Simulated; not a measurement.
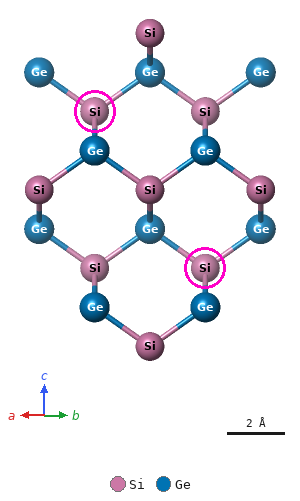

Perfect SiGe. Style: ball-and-stick. Shown: the atoms within 6.0 Å of one point, in a slice 5.0 Å thick across the line of sight, along [110].

The calculation used DFT, PBEsol, PAW, plane waves. Set-up: plane-wave cutoff 420 eV; k-point mesh 1 × 1 × 1; mesh shifted by (0.25, 0.25, 0.25); no spin polarisation. Fermi-Dirac smearing of 0.01 eV. The axes drawn are those of the host's conventional cell.

Two silicon atoms are replaced by zinc, the two sites 6.8 Å apart at the ringed places, in charge state 0. The supercell has 64 sites, and the atoms are relaxed at the host's cell.

Q: How do the neighbours respond?

A: One site: in the host the Si atom has 4 Ge at 2.40 Å; the Zn atom ends with 4 Ge at 2.35 to 2.43 Å. The other site: in the host the Si atom has 4 Ge at 2.40 Å; the Zn atom ends with 4 Ge at 2.35 to 2.41 Å. Of the host's atoms, a germanium atom moves furthest from its site, by 0.06 Å.

The relaxed defect, seen from the same direction:

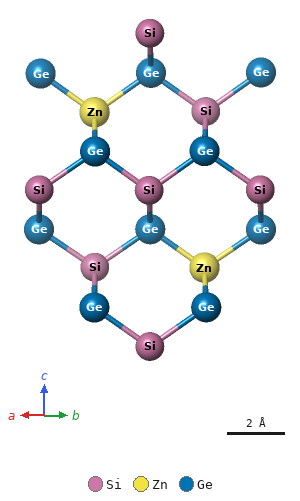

The PBEsol relaxation behind this (64 atoms in its input) needed 7.7 s (wall time) on one NVIDIA GB300 GPU, with 8 threads of Arm Neoverse V2. Command: `dft run in.yaml --threads 8 --pin off --max-ram 118750MiB --runs-dir r --events-out ev --progress --plain --backend cuda --devices 0,`. The machine was shared with other jobs. The program was a development build.
